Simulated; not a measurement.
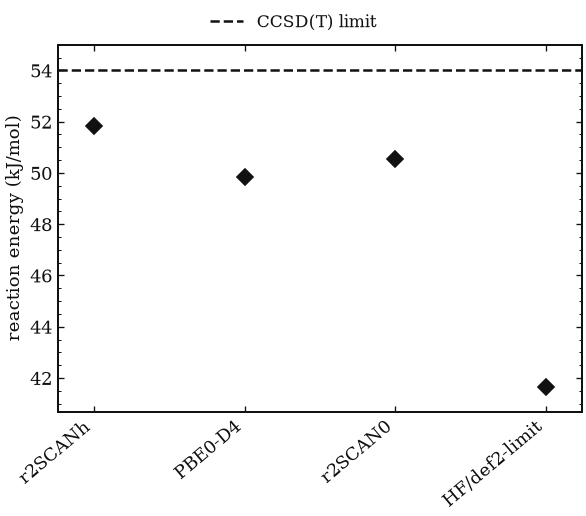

Electronic reaction energy of CH₅BBrN (NBCBr) + NH₃ (N) → CH₇BN₂ (NBCN) + HBr (Br) (SMILES in brackets) at several levels (functionals in def2-TZVPP unless a basis is named), isolated molecules at PBE0-D4 triple-zeta geometries, minima by their frequencies, no zero-point or thermal terms. The line is frozen-core CCSD(T) at the basis limit (MP2 extrapolated from triple and quadruple zeta, plus CCSD(T) less MP2 in a smaller set). No dispersion term is added to r2SCANh and r2SCAN0.

### What range do the values span, the line included?

From 41.7 kJ/mol (HF/def2-limit) to 54.0 kJ/mol (CCSD(T) limit).

### What do zero-point energy and temperature add?

Zero-point change −5.4 kJ/mol; at 298.15 K and 1 bar the CCSD(T) limit plus thermal terms gives an enthalpy of reaction of 48.9 and a free energy of 46.7 kJ/mol (harmonic PBE0-D4 modes, ideal gas).

Known limits of this run: no scalar relativity up to krypton; outer-core shells are correlated without core-valence functions, which makes the correlated values less sure; one conformer of each flexible molecule.
